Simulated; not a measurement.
# Settings and their price: C(110) slab, H on both faces (210 atoms)

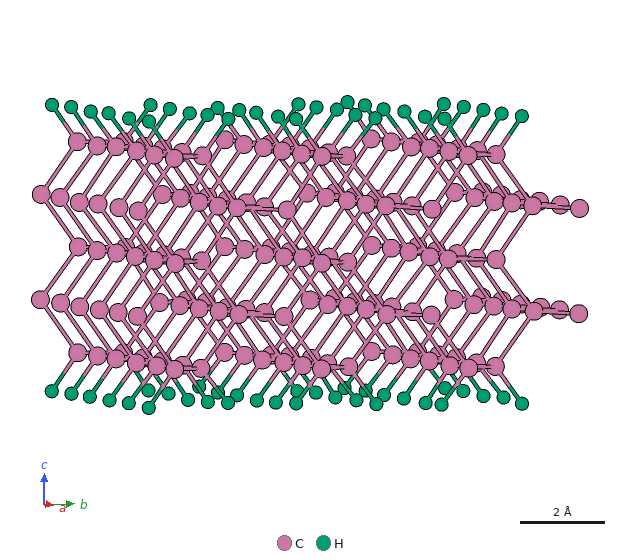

The cell (carbon pink, hydrogen teal). Some periodic images of atoms are drawn too.

The cell holds 210 atoms: 150 C and 60 H. Its edges and angles: a = 12.611 Å, b = 10.701 Å, c = 16.824 Å, α = 90.0°, β = 90.0°, γ = 90.0°. It derives from C (diamond-structure). Diamond-structure C (a = 3.567 Å), (110) slab of 5 atomic planes, 5 x 3 surface cells, H on the broken bonds of both faces, 10 Å of vacuum; displaced by a Gaussian of 0.02 Å. Regions: slab, 150 atoms (150 C); hydrogen, 60 atoms (60 H). Vacuum lies along c.

Geometry: as in the input.

Reference run: Kohn-Sham DFT, PBE+D3(BJ), PAW (set soft_2), plane waves, cutoff 420 eV, Γ point, fixed occupations.

```
r.m.s. force component                           : 0.9967 eV/Å
gap (highest filled to lowest empty level) : 2.107 eV
SCF cycles                                       : 8
time                                             : 82 s on 4 threads of Arm Neoverse V1, shared host
```

Variants, in no order:
A. functional revPBE+D3(BJ)
B. functional LDA (no dispersion)
C. cutoff 200 eV
D. support functions low

Q: Order the variants from the smallest to the largest r.m.s. change of the forces.

D, A, B, C.

| variant | Δ force, r.m.s. (meV/Å) | share of r.m.s. force (%) |
| --- | --- | --- |
| D. support functions low | 4.12 | 0.413 |
| A. functional revPBE+D3(BJ) | 32.7 | 3.28 |
| B. functional LDA (no dispersion) | 167 | 16.8 |
| C. cutoff 200 eV | 452 | 45.3 |

[Logs are printed without paths, hosts, clocks, repeated set-up lines and the standing remarks that a program may print on its own settings, such as how far it seeks lower states.]

[Hosts, paths, dates, database ids (printed as entryN), source tags and the programs' standing remarks are cut or masked in the printed files.]
